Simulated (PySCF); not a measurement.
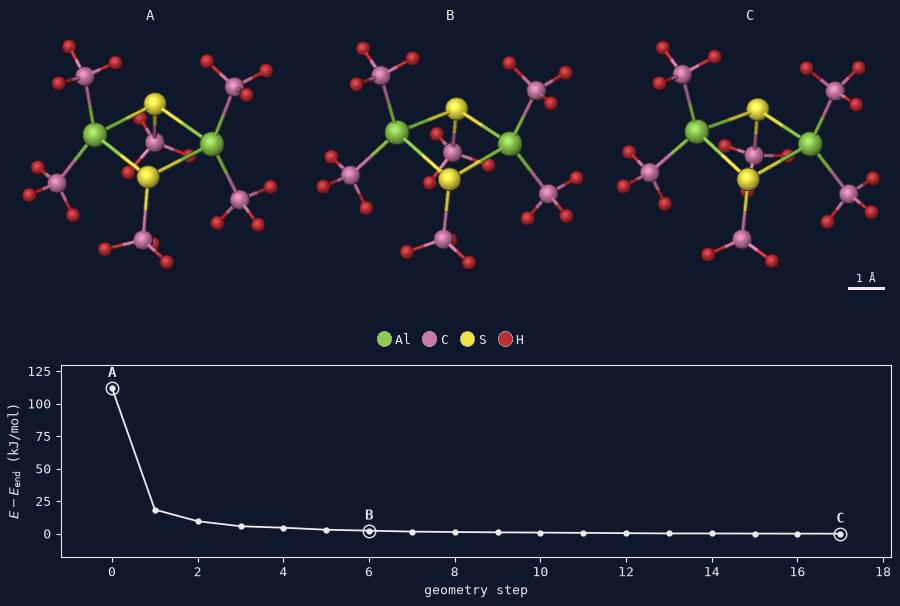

Frames of a relaxation of C₆H₁₈Al₂S₂, marked on the history of the run. A ball-and-stick model, seen at a tilt.

The start comes from GFN2-xTB. Its atoms were then displaced at random by about 0.03 Å.

Theory: PBE0-D3(BJ)/def2-SVP geometry optimisation, gas phase (PySCF 2.14.0, density-fitted response routines). 

Q: What happens along the run?

A: An H atom moves most after the best rigid fit: 0.93 Å. By element the largest moves are H 0.93 Å, C 0.40 Å, S 0.22 Å, Al 0.16 Å. Near-neighbour distances that change, for instance: C–S 1.925 → 1.825 Å, Al–S 2.476 → 2.379 Å, Al–C 2.031 → 1.955 Å, C–H 1.031 → 1.104 Å. Among the angles between lasting bonds that change: C–Al–C 139.4° → 125.5°, C–Al–C 138.5° → 125.7°, C–Al–S 96.5° → 106.7°. Among other motions, torsion angles change about C–S by about 35°. Over 17 geometry steps the energy falls by 112.0 kJ/mol. From step 0 to 6: an H atom moves most (0.48 Å), energy −109.7 kJ/mol. From step 6 to 17: an H atom moves most (0.58 Å), energy −2.31 kJ/mol.

Timing: the PBE0-D3(BJ)/def2-SVP geometry optimisation behind this (28 atoms in its input) took 5.1 min of wall time on 2 threads of Intel Xeon 6975P-C, with a peak memory of 1.6 GiB. The host was shared with other jobs, which can slow a run.
